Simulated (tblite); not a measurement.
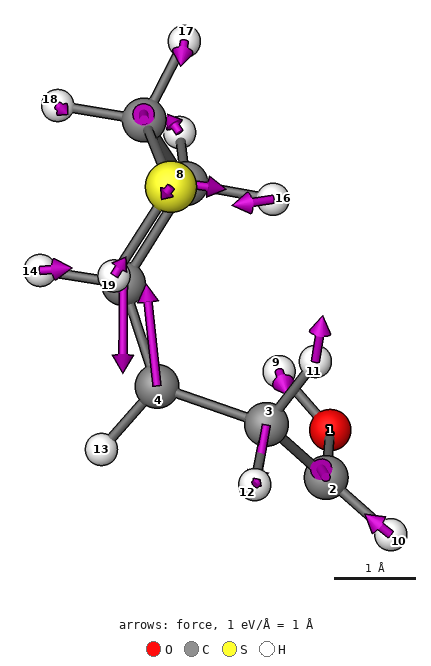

Starting geometry of C6H11OS (multiplicity 2) with the computed forces as purple arrows. The picture is a ball-and-stick view, seen from a free direction.

All numbers below come from GFN2-xTB geometry optimisation, gas phase in tblite. 

Q: What follows when this structure is relaxed?

A: It isn't relaxed: the largest force vector, on a C atom, is 1.30 eV/Å. The final displacements have little in common with the starting forces (cosine between the two patterns 0.14). The largest moves after the best rigid fit, 1.35 Å, are those of H atoms. By element the largest moves are H 1.35 Å, O 0.51 Å, S 0.21 Å, C 0.20 Å. Near-neighbour distances that change, for instance: C–C 1.348 → 1.331 Å, C–H 1.108 → 1.091 Å, C–O 1.381 → 1.364 Å, H–S 1.346 → 1.332 Å. Among the angles between lasting bonds that change: C–C–C 112.6° → 106.1°, C–C–H 124.7° → 121.1°, H–C–H 104.7° → 108.1°. After 147 geometry steps the energy has fallen by 15.8 kJ/mol. Cost: 1.1 s on 1 thread of Arm Neoverse V1 (shared host).
